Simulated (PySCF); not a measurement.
C₄H₉BO₂Si

The calculation's input:

```
{"job": {"kind": "uv", "xc": "CAM-B3LYP", "basis": "def2-SVPD", "nstates": 8, "ntriplets": 3}, "charge": 0, "multiplicity": 1}
B     -1.729369    -1.493361    -1.046163
Si    -0.910608    -0.863213     0.613044
O     -0.995772    -2.012512     1.770674
C      0.875129    -0.374039     0.317479
C      2.010392    -0.042210     0.083919
C      3.379081     0.345573    -0.184199
O     -1.635340     0.421208     1.359084
C     -1.813279     1.699331     0.839315
H     -2.273147    -0.758804    -1.778096
H     -1.659298    -2.609415    -1.380791
H     -0.858235    -1.771199     2.684028
H      3.420976     1.393967    -0.479390
H      3.786980    -0.265635    -0.989285
H      3.988597     0.206014     0.708266
H     -2.417031     1.673980    -0.072433
H     -2.326406     2.302450     1.590128
H     -0.849667     2.159894     0.603972
```

Run with:

```sh
OMP_NUM_THREADS=1 python probes_run.py task.json out
```

Geometry: GFN2-xTB.

Method: CAM-B3LYP/def2-SVPD, SCF density, gas phase in PySCF.

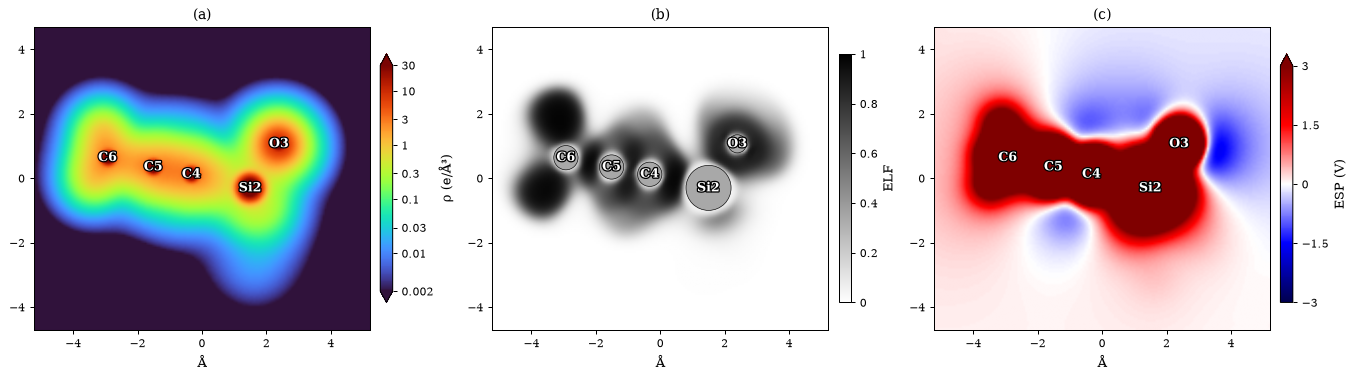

Figure 1. (a) total electron density; (b) electron localisation function; (c) molecular electrostatic potential on the plane of atoms O3, Si2 and C4. Grey discs cover the atomic cores in the ELF map.

> Read the bonding off the picture.

The plane passes through Si, O and C nuclei. C–C (1.21 Å): ρ is about 2.7 e/Å³ halfway; the ELF peaks at about 0.85 between the atoms: a multiple bond. Si–O (1.63 Å): ρ is about 1.2 e/Å³ halfway; the ELF peaks at about 0.90 between the atoms: a polar covalent bond. C–Si (1.87 Å): ρ is about 0.91 e/Å³ halfway; the ELF peaks at about 0.95 between the atoms (a covalent bond). The ELF also peaks beside O3, away from the bonds: lone-pair regions. In this plane, outside the dense part of the molecule, the potential is most negative (−1.6 V) near O3.

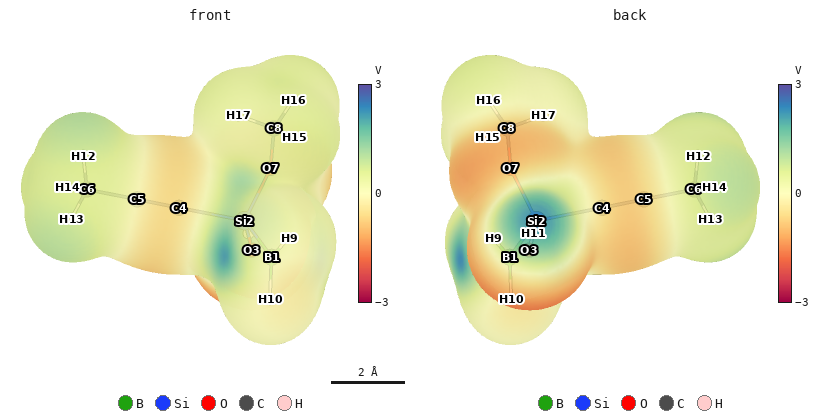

Figure 2. The molecular electrostatic potential painted on the density surface at 0.002 e/bohr³, seen from the front and from behind; the colour scale runs from red (negative) to blue (positive).

> Describe the electrostatic potential map.

The most negative region (about −1.6 V) lies over O3, the most positive (about +2.2 V) over B1 and H11. O3 is a likely acceptor of a hydrogen bond.

Run time: the TDDFT CAM-B3LYP/def2-SVPD run behind this (17 atoms in its input) took 70 s on one thread of AMD EPYC 7R43, with a peak memory of 1.1 GiB. The host was shared with other jobs.
